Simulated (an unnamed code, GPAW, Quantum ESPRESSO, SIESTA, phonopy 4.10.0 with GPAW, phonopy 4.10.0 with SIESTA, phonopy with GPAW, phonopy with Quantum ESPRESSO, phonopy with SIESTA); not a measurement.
# AgGeI3 (Pm-3m): frozen phonons in the unit cell, part 2 of 3

Aim: the zone-centre modes of AgGeI3 (Pm-3m) from the forces on displaced atoms, in more than one program.

Quantum ESPRESSO 7.5; DFT LDA, scalar-relativistic, plane waves, JTH PAW pseudopotentials (first level; the others are named where they enter).

So far, highest optical zone-centre mode (no LO-TO term) (cm⁻¹): step 5 (force constants by phonopy, Quantum ESPRESSO LDA (own cell)) 113.

The structure was built from a prototype and need not be the compound's stable phase.

**8. From forces to phonons, GPAW LDA (own cell)**

Level of this step: DFT LDA, scalar-relativistic, plane waves, GPAW PAW setups (phonopy 4.10.0 with GPAW).

phonons.py

```python
import numpy as np
import phonopy

ph = phonopy.load('phonopy_disp.yaml', produce_fc=False, is_nac=False)
f = np.load('forces.npy')
ph.forces = f - f.mean(axis=1, keepdims=True)
ph.produce_force_constants()
ph.symmetrize_force_constants()
ph.run_qpoints([[0, 0, 0]])
print('THz', np.round(ph.qpoints.frequencies[0], 3))
ph.set_irreps([0, 0, 0], degeneracy_tolerance=0.05)
ph.show_irreps()
```

Started as:

```bash
> python phonons.py
```

What it wrote:

```text
THz [-2.059 -2.059 -2.059 -0.899 -0.899 -0.899 -0.881 -0.881 -0.881 -0.
  0.     0.     3.467  3.467  3.467]

-------------------------------
  Irreducible representations
-------------------------------
q-point: [0. 0. 0.]
Point group: m-3m
Point group at q-point: m-3m

Original rotation matrices:

     1         2         3         4         5         6
 --------  --------  --------  --------  --------  --------
  1  0  0  -1  0  0   0 -1  0   0  1  0  -1  0  0   1  0  0
  0  1  0   0 -1  0   1  0  0  -1  0  0   0 -1  0   0  1  0
  0  0  1   0  0 -1   0  0  1   0  0 -1   0  0  1   0  0 -1

     7         8         9        10        11        12
 --------  --------  --------  --------  --------  --------
  0  1  0   0 -1  0   1  0  0  -1  0  0   0 -1  0   0  1  0
 -1  0  0   1  0  0   0 -1  0   0  1  0  -1  0  0   1  0  0
  0  0  1   0  0 -1   0  0 -1   0  0  1   0  0 -1   0  0  1

    13        14        15        16        17        18
 --------  --------  --------  --------  --------  --------
 -1  0  0   1  0  0   0  1  0   0 -1  0   0  0  1   0  0 -1
  0  1  0   0 -1  0   1  0  0  -1  0  0   1  0  0  -1  0  0
  0  0 -1   0  0  1   0  0 -1   0  0  1   0  1  0   0 -1  0

    19        20        21        22        23        24
 --------  --------  --------  --------  --------  --------
  0  0  1   0  0 -1   0  0  1   0  0 -1   0  0  1   0  0 -1
  0 -1  0   0  1  0  -1  0  0   1  0  0   0  1  0   0 -1  0
  1  0  0  -1  0  0   0 -1  0   0  1  0  -1  0  0   1  0  0

    25        26        27        28        29        30
 --------  --------  --------  --------  --------  --------
  0  0 -1   0  0  1   0  0 -1   0  0  1   0  0 -1   0  0  1
  1  0  0  -1  0  0   0 -1  0   0  1  0  -1  0  0   1  0  0
  0 -1  0   0  1  0  -1  0  0   1  0  0   0  1  0   0 -1  0

    31        32        33        34        35        36
 --------  --------  --------  --------  --------  --------
  0  0 -1   0  0  1   0  1  0   0 -1  0   1  0  0  -1  0  0
[...]
37        38        39        40        41        42
 --------  --------  --------  --------  --------  --------
[...]
43        44        45        46        47        48
 --------  --------  --------  --------  --------  --------
[...]
Transformation matrix:

 1.000  0.000  0.000
 0.000  1.000  0.000
 0.000  0.000  1.000

Rotation matrices after transformation matrix:

     E         i        C4        S4       C4^2       sgh
 --------  --------  --------  --------  --------  --------
[...]
C4        S4       C4^2       sgh       C2        sgd
 --------  --------  --------  --------  --------  --------
[...]
C4^2       sgh       C2        sgd       C3        S6
 --------  --------  --------  --------  --------  --------
[...]
C2        sgd       C3        S6        C4        S4
 --------  --------  --------  --------  --------  --------
[...]
C3        S6        C2        sgd       C3        S6
 --------  --------  --------  --------  --------  --------
[...]
C4        S4        C3        S6        C4        S4
 --------  --------  --------  --------  --------  --------
[...]
0  1  0   0 -1  0   0  0  1   0  0 -1   0  0  1   0  0 -1
  1  0  0  -1  0  0   1  0  0  -1  0  0   0 -1  0   0  1  0

    C3        S6        C2        sgd       C3        S6
 --------  --------  --------  --------  --------  --------
  0 -1  0   0  1  0  -1  0  0   1  0  0   0 -1  0   0  1  0
  0  0  1   0  0 -1   0  0  1   0  0 -1   0  0 -1   0  0  1
 -1  0  0   1  0  0   0  1  0   0 -1  0   1  0  0  -1  0  0

    C2        sgd       C3        S6        C4        S4
 --------  --------  --------  --------  --------  --------
 -1  0  0   1  0  0   0  1  0   0 -1  0   1  0  0  -1  0  0
  0  0 -1   0  0  1   0  0 -1   0  0  1   0  0 -1   0  0  1
  0 -1  0   0  1  0  -1  0  0   1  0  0   0  1  0   0 -1  0

Character table:

  1 (  -2.059): T1u
    ( 3,   0.0) ( 3, 180.0) ( 1,   0.0) ( 1, 180.0) ( 1, 180.0) ( 1,   0.0)
    ( 1,   0.0) ( 1, 180.0) ( 1, 180.0) ( 1,   0.0) ( 1, 180.0) ( 1,   0.0)
    ( 1, 180.0) ( 1,   0.0) ( 1, 180.0) ( 1,   0.0) ( 0,   0.0) ( 0,   0.0)
    ( 1, 180.0) ( 1,   0.0) ( 0,   0.0) ( 0,   0.0) ( 1,   0.0) ( 1, 180.0)
    ( 0,   0.0) ( 0,   0.0) ( 1, 180.0) ( 1,   0.0) ( 0,   0.0) ( 0,   0.0)
    ( 1,   0.0) ( 1, 180.0) ( 0,   0.0) ( 0,   0.0) ( 1,   0.0) ( 1, 180.0)
    ( 0,   0.0) ( 0,   0.0) ( 1, 180.0) ( 1,   0.0) ( 0,   0.0) ( 0,   0.0)
    ( 1, 180.0) ( 1,   0.0) ( 0,   0.0) ( 0,   0.0) ( 1,   0.0) ( 1, 180.0)

  4 (  -0.899): Not found. Try adjusting tolerance value in IRREPS.
    ( 6,   0.0) ( 6, 180.0) ( 0,   0.0) ( 0,   0.0) ( 2, 180.0) ( 2,   0.0)
    ( 0,   0.0) ( 0,   0.0) ( 2, 180.0) ( 2,   0.0) ( 0,   0.0) ( 0,   0.0)
    ( 2, 180.0) ( 2,   0.0) ( 0,   0.0) ( 0,   0.0) ( 0,   0.0) ( 0,   0.0)
    ( 0,   0.0) ( 0,   0.0) ( 0,   0.0) ( 0,   0.0) ( 0,   0.0) ( 0,   0.0)
    ( 0,   0.0) ( 0,   0.0) ( 0,   0.0) ( 0,   0.0) ( 0,   0.0) ( 0,   0.0)
    ( 0,   0.0) ( 0,   0.0) ( 0,   0.0) ( 0,   0.0) ( 0,   0.0) ( 0,   0.0)
    ( 0,   0.0) ( 0,   0.0) ( 0,   0.0) ( 0,   0.0) ( 0,   0.0) ( 0,   0.0)
    ( 0,   0.0) ( 0,   0.0) ( 0,   0.0) ( 0,   0.0) ( 0,   0.0) ( 0,   0.0)

 10 (  -0.000): T1u
[...]
13 (   3.467): T1u
    ( 3,   0.0) ( 3, 180.0) ( 1,   0.0) ( 1, 180.0) ( 1, 180.0) ( 1,   0.0)
    ( 1,   0.0) ( 1, 180.0) ( 1, 180.0) ( 1,   0.0) ( 1, 180.0) ( 1,   0.0)
    ( 1, 180.0) ( 1,   0.0) ( 1, 180.0) ( 1,   0.0) ( 0,   0.0) ( 0,   0.0)
    ( 1, 180.0) ( 1,   0.0) ( 0,   0.0) ( 0,   0.0) ( 1,   0.0) ( 1, 180.0)
    ( 0,   0.0) ( 0,   0.0) ( 1, 180.0) ( 1,   0.0) ( 0,   0.0) ( 0,   0.0)
    ( 1,   0.0) ( 1, 180.0) ( 0,   0.0) ( 0,   0.0) ( 1,   0.0) ( 1, 180.0)
    ( 0,   0.0) ( 0,   0.0) ( 1, 180.0) ( 1,   0.0) ( 0,   0.0) ( 0,   0.0)
    ( 1, 180.0) ( 1,   0.0) ( 0,   0.0) ( 0,   0.0) ( 1,   0.0) ( 1, 180.0)
```

Numbers from this step:

* highest optical zone-centre mode (no LO-TO term): 115.7 cm⁻¹
* lowest optical zone-centre mode: -68.68 cm⁻¹

No LO-TO term; unit eigenvectors of the mass-weighted matrix. Modes at Γ, with each element's share of the kinetic energy (negative means imaginary):

```tsv
mode	frequency (cm⁻¹)	Ag %	Ge %	I %
1	-68.7	67	3	30
2	-68.7	67	3	30
3	-68.7	67	3	30
4	-30.0	0	0	100
5	-30.0	0	0	100
6	-30.0	0	0	100
7	-29.4	14	67	20
8	-29.4	14	67	20
9	-29.4	14	67	20
10	0.0	19	13	68
11	0.0	19	13	68
12	0.0	19	13	68
13	115.7	0	17	83
14	115.7	0	17	83
15	115.7	0	17	83
```

The highest optical mode goes from 113.4 cm⁻¹ in the first level to 115.7 cm⁻¹, in a cell 0.1 % larger.

**9. The two compared: Quantum ESPRESSO LDA JTH PAW 50 (own cell) and GPAW LDA 500 (own cell)**

Modes are matched by rank at each shared wavevector, so modes of unlike symmetry can be paired where their order differs.

Numbers from this step:

```
root-mean-square difference : 2.74 cm⁻¹
largest difference          : 4.79 cm⁻¹
```

Mode numbers are those of the first run; the acoustic modes at Γ are left out. Frequencies side by side, by row:

```tsv
q (reciprocal lattice)	mode	Quantum ESPRESSO LDA JTH PAW 50 (own cell) (cm⁻¹)	GPAW LDA 500 (own cell) (cm⁻¹)
0 0 0	1	-69.31	-68.68
0 0 0	2	-69.31	-68.68
0 0 0	3	-69.31	-68.68
0 0 0	4	-34.77	-29.98
0 0 0	5	-34.77	-29.98
0 0 0	6	-34.77	-29.98
0 0 0	7	-30.7	-29.39
0 0 0	8	-30.7	-29.39
0 0 0	9	-30.7	-29.39
0 0 0	13	113.4	115.7
0 0 0	14	113.4	115.7
0 0 0	15	113.4	115.7
```

The largest difference on the solved modes is 4.8 cm⁻¹, 4.2 % of the first level's highest frequency, between 35i and 30i cm⁻¹ as paired by rank.

**10. The level's own cell, SIESTA LDA TZP**

A level has its own equilibrium cell, which is sought here; levels that aren't relaxed below take the first one's cell. Strictly confined atomic orbitals (TZP) keep the basis small; forces then carry an error of the basis and a ripple from the real-space grid.

This step: DFT LDA, numerical atomic orbitals (TZP), PseudoDojo norm-conserving pseudopotentials converted to PSML (SIESTA 5.4.2).

relax.py

```python
import os
import numpy as np
from ase.io import read, write
from ase.units import Rydberg
from ase.calculators.siesta import Siesta
from ase.calculators.siesta.parameters import Species
from ase.constraints import FixSymmetry
from ase.optimize import BFGS
from ase.filters import FrechetCellFilter

def calculator(label):
    return Siesta(label='siesta', directory=label, command='mpirun -n 4 siesta < PREFIX.fdf > PREFIX.out', xc='PW92', basis_set='TZP',
                  energy_shift=0.01 * Rydberg, mesh_cutoff=800 * Rydberg, spin='non-polarized', pseudo_path=os.path.abspath('pseudo'), symlink_pseudos=True,
                  species=[Species(symbol=e, basis_set='TZP', pseudopotential=e + '.psml') for e in ['Ag', 'Ge', 'I']],
                  fdf_arguments={'kgrid.MonkhorstPack': ['6 0 0 0.0', '0 6 0 0.0', '0 0 6 0.0'], 'SCF.DM.Tolerance': 1e-6, 'MaxSCFIterations': 200, 'SCF.MustConverge': True,
                                 'ElectronicTemperature': '0.1 eV', 'SCF.Mixer.Weight': 0.2, 'SCF.Mixer.History': 8, 'Diag.ParallelOverK': True,
                                 'Grid.CellSampling': ['0.5 0.5 0.0', '0.5 0.0 0.5', '0.0 0.5 0.5']})

atoms = read('POSCAR')
atoms.set_constraint(FixSymmetry(atoms, symprec=1e-3))
atoms.calc = calculator('relax')
opt = BFGS(FrechetCellFilter(atoms), trajectory='relax.traj')
if not opt.run(fmax=0.002, steps=80):
    raise RuntimeError('relaxation not converged')
print('cell', atoms.cell.cellpar().round(4), 'volume per atom', round(atoms.get_volume() / len(atoms), 4))
```

POSCAR

```
Ag Ge I 
 1.0000000000000000
     5.5488003999999975    0.0000000000000000    0.0000000000000000
     0.0000000000000000    5.5488003999999975    0.0000000000000000
     0.0000000000000000    0.0000000000000000    5.5488003999999975
 Ag  Ge  I  
   1   1   3
Direct
  0.0000000000000000  0.0000000000000000  0.0000000000000000
  0.5000000000000000  0.5000000000000000  0.5000000000000000
  0.5000000000000000  0.5000000000000000  0.0000000000000000
  0.5000000000000000  0.0000000000000000  0.5000000000000000
  0.0000000000000000  0.5000000000000000  0.5000000000000000
```

Started as:

```bash
> python relax.py
```

What it wrote:

```text
[clock times left out]
Step          Energy          fmax
BFGS:    0    -7702.437168        0.265801
BFGS:    1    -7702.440127        0.250453
BFGS:    2    -7702.462352        0.017341
BFGS:    3    -7702.462439        0.001246
cell [ 5.4807  5.4807  5.4807 90.     90.     90.    ] volume per atom 32.9258
```

Step by step:

```tsv
step	energy less that of the first step (eV)	volume (Å³)
1	0.0000	170.84
2	-0.0030	170.45
3	-0.0252	164.23
4	-0.0253	164.63
```

```tsv
conventional cell, symmetrised	before	after	change
a (Å)	5.549	5.481	-1.2 %
b (Å)	5.549	5.481	-1.2 %
c (Å)	5.549	5.481	-1.2 %
volume (Å³/atom)	34.17	32.93	-3.6 %
```

The relaxed structure:

```
Ag Ge I
1.0
     5.48069    0.00000    0.00000
     0.00000    5.48069    0.00000
     0.00000    0.00000    5.48069
Ag Ge I
1 1 3
Direct
  0.00000 0.00000 0.00000
  0.50000 0.50000 0.50000
  0.50000 0.50000 0.00000
  0.50000 0.00000 0.50000
  0.00000 0.50000 0.50000
```

Worked out from the results:

- volume per atom: 32.93 Å³

Its volume is 3.6 % below that of the first level.

**11. Forces on displaced atoms, SIESTA LDA TZP (own cell)**

forces.py

```python
import os
import numpy as np
from ase.io import read, write
from ase.units import Rydberg
from ase.calculators.siesta import Siesta
from ase.calculators.siesta.parameters import Species
from glob import glob

def calculator(label):
    return Siesta(label='siesta', directory=label, command='mpirun -n 4 siesta < PREFIX.fdf > PREFIX.out', xc='PW92', basis_set='TZP',
                  energy_shift=0.01 * Rydberg, mesh_cutoff=800 * Rydberg, spin='non-polarized', pseudo_path=os.path.abspath('pseudo'), symlink_pseudos=True,
                  species=[Species(symbol=e, basis_set='TZP', pseudopotential=e + '.psml') for e in ['Ag', 'Ge', 'I']],
                  fdf_arguments={'kgrid.MonkhorstPack': ['6 0 0 0.0', '0 6 0 0.0', '0 0 6 0.0'], 'SCF.DM.Tolerance': 1e-6, 'MaxSCFIterations': 200, 'SCF.MustConverge': True,
                                 'ElectronicTemperature': '0.1 eV', 'SCF.Mixer.Weight': 0.2, 'SCF.Mixer.History': 8, 'Diag.ParallelOverK': True,
                                 'Grid.CellSampling': ['0.5 0.5 0.0', '0.5 0.0 0.5', '0.0 0.5 0.5']})

forces = []
for name in sorted(glob('POSCAR-*')):
    atoms = read(name, format='vasp')
    atoms.calc = calculator(name.replace('POSCAR', 'disp'))
    forces.append(atoms.get_forces())
    print(name, 'energy', round(atoms.get_potential_energy(), 6), 'eV  largest force', round(float(abs(forces[-1]).max()), 5), 'eV/A', flush=True)
np.save('forces.npy', np.array(forces))
```

POSCAR

```
Ag Ge I 
 1.0000000000000000
     5.4806947000000008    0.0000000000000000    0.0000000000000000
     0.0000000000000000    5.4806947000000008    0.0000000000000000
     0.0000000000000000    0.0000000000000000    5.4806947000000008
 Ag  Ge  I  
   1   1   3
Direct
  0.0000000000000000  0.0000000000000000  0.0000000000000000
  0.5000000000000000  0.5000000000000000  0.5000000000000000
  0.5000000000000000  0.5000000000000000  0.0000000000000000
  0.5000000000000000  0.0000000000000000  0.5000000000000000
  0.0000000000000000  0.5000000000000000  0.5000000000000000
```

displace.py

```python
import phonopy
from phonopy.interface.calculator import read_crystal_structure, write_supercells_with_displacements

cell, info = read_crystal_structure('POSCAR', interface_mode='vasp')
ph = phonopy.Phonopy(cell, supercell_matrix=[1, 1, 1], primitive_matrix='P')
ph.generate_displacements(distance=0.01)
write_supercells_with_displacements('vasp', ph.supercell, ph.supercells_with_displacements)
ph.save('phonopy_disp.yaml')
print(len(ph.supercells_with_displacements), 'displaced supercells of', len(ph.supercell), 'atoms')
```

Started as:

```bash
> python displace.py
> python forces.py
```

What it wrote:

```text
POSCAR-001 energy -7702.436611 eV  largest force 0.01246 eV/A
POSCAR-002 energy -7702.43648 eV  largest force 0.04 eV/A
POSCAR-003 energy -7702.436388 eV  largest force 0.05009 eV/A
```

Worked out from the results:

* net force left over, by displaced cell: 3.90e-4, 4.00e-5, 1.80e-4 eV/Å

The largest force components lie between 0.012 and 0.050 eV/Å.

**12. Force constants by phonopy, SIESTA LDA TZP (own cell)**

phonons.py is that of step 8.

Started as:

```bash
> python phonons.py
```

What it wrote:

```text
THz [-2.262 -2.262 -2.262 -1.326 -1.326 -1.326 -1.314 -1.314 -1.314 -0.
 -0.    -0.     4.714  4.714  4.714]

-------------------------------
  Irreducible representations
-------------------------------
q-point: [0. 0. 0.]
Point group: m-3m
Point group at q-point: m-3m

Original rotation matrices:

     1         2         3         4         5         6
 --------  --------  --------  --------  --------  --------
  1  0  0  -1  0  0   0 -1  0   0  1  0  -1  0  0   1  0  0
  0  1  0   0 -1  0   1  0  0  -1  0  0   0 -1  0   0  1  0
  0  0  1   0  0 -1   0  0  1   0  0 -1   0  0  1   0  0 -1

     7         8         9        10        11        12
 --------  --------  --------  --------  --------  --------
[...]
13        14        15        16        17        18
 --------  --------  --------  --------  --------  --------
[...]
37        38        39        40        41        42
[...]
43        44        45        46        47        48
[...]
Transformation matrix:

 1.000  0.000  0.000
 0.000  1.000  0.000
[...]
C2        sgd       C3        S6        C4        S4
[...]
C3        S6        C2        sgd       C3        S6
[...]
C4        S4        C3        S6        C4        S4
[...]
C3        S6        C2        sgd       C3        S6
 --------  --------  --------  --------  --------  --------
[...]
C2        sgd       C3        S6        C4        S4
 --------  --------  --------  --------  --------  --------
[...]
0  0 -1   0  0  1   0  0 -1   0  0  1   0  0 -1   0  0  1
  0 -1  0   0  1  0  -1  0  0   1  0  0   0  1  0   0 -1  0

Character table:

  1 (  -2.262): T1u
    ( 3,   0.0) ( 3, 180.0) ( 1,   0.0) ( 1, 180.0) ( 1, 180.0) ( 1,   0.0)
    ( 1,   0.0) ( 1, 180.0) ( 1, 180.0) ( 1,   0.0) ( 1, 180.0) ( 1,   0.0)
    ( 1, 180.0) ( 1,   0.0) ( 1, 180.0) ( 1,   0.0) ( 0,   0.0) ( 0,   0.0)
[...]
4 (  -1.326): Not found. Try adjusting tolerance value in IRREPS.
[...]
10 (  -0.000): T1u
[...]
13 (   4.714): T1u
[...]
( 0,   0.0) ( 0,   0.0) ( 1, 180.0) ( 1,   0.0) ( 0,   0.0) ( 0,   0.0)
    ( 1, 180.0) ( 1,   0.0) ( 0,   0.0) ( 0,   0.0) ( 1,   0.0) ( 1, 180.0)
```

Worked out from the results:

- highest optical zone-centre mode (no LO-TO term): 157.2 cm⁻¹
- lowest optical zone-centre mode: -75.44 cm⁻¹

No LO-TO term; unit eigenvectors of the mass-weighted matrix. Modes at Γ, with each element's share of the kinetic energy (negative means imaginary):

```tsv
mode	frequency (cm⁻¹)	Ag %	Ge %	I %
1	-75.4	43	14	43
2	-75.4	43	14	43
3	-75.4	43	14	43
4	-44.2	38	42	19
5	-44.2	38	42	19
6	-44.2	38	42	19
7	-43.8	0	0	100
8	-43.8	0	0	100
9	-43.8	0	0	100
10	0.0	19	13	68
11	0.0	19	13	68
12	0.0	19	13	68
13	157.2	0	30	70
14	157.2	0	30	70
15	157.2	0	30	70
```

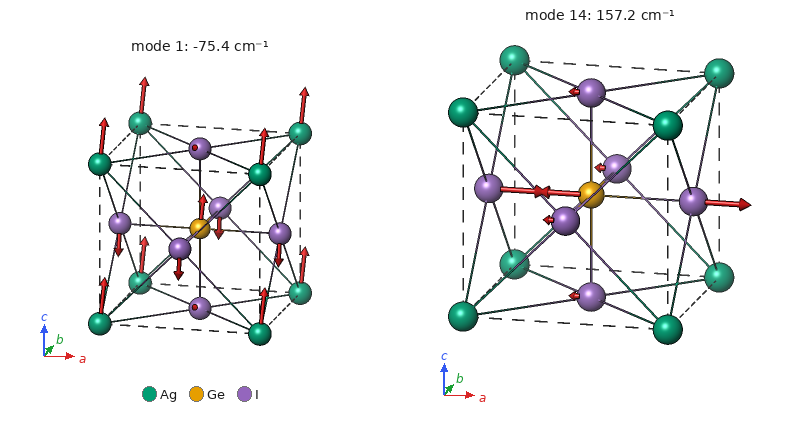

Displacement patterns of modes 1 and 14 at Γ; arrows are exaggerated. Some periodic images of atoms are drawn too.

The highest optical mode goes from 113 cm⁻¹ in the first level to 157 cm⁻¹, in a cell 3.6 % smaller, far more than the cell should explain.

**13. Side by side: Quantum ESPRESSO LDA JTH PAW 50 (own cell) and SIESTA LDA TZP (own cell)**

Modes are paired by rank here, not by symmetry.

The SIESTA run has an energy shift of 0.01 Ry.

Numbers from this step:

```yaml
root_mean_square_difference: 23.56 cm⁻¹
largest_difference: 43.82 cm⁻¹
```

Mode numbers are those of the first run; the acoustic modes at Γ are left out. Frequencies side by side, by row:

```tsv
q (reciprocal lattice)	mode	Quantum ESPRESSO LDA JTH PAW 50 (own cell) (cm⁻¹)	SIESTA LDA TZP (own cell) (cm⁻¹)
0 0 0	1	-69.31	-75.44
0 0 0	2	-69.31	-75.44
0 0 0	3	-69.31	-75.44
0 0 0	4	-34.77	-44.24
0 0 0	5	-34.77	-44.24
0 0 0	6	-34.77	-44.24
0 0 0	7	-30.7	-43.84
0 0 0	8	-30.7	-43.84
0 0 0	9	-30.7	-43.84
0 0 0	13	113.4	157.2
0 0 0	14	113.4	157.2
0 0 0	15	113.4	157.2
```

The largest difference on the solved modes is 43.8 cm⁻¹, 39 % of the first level's highest frequency, between 113 and 157 cm⁻¹ as paired by rank.

[end of part 2 of 3]

[Host names and launcher messages were left out of these logs when they were recorded.]

[Logs are printed without paths, hosts, clocks, repeated set-up lines and the standing remarks that a program may print on its own settings, such as how far it seeks lower states.]

[Hosts, paths, dates, database ids (printed as entryN), source tags and the programs' standing remarks are cut or masked in the printed files.]
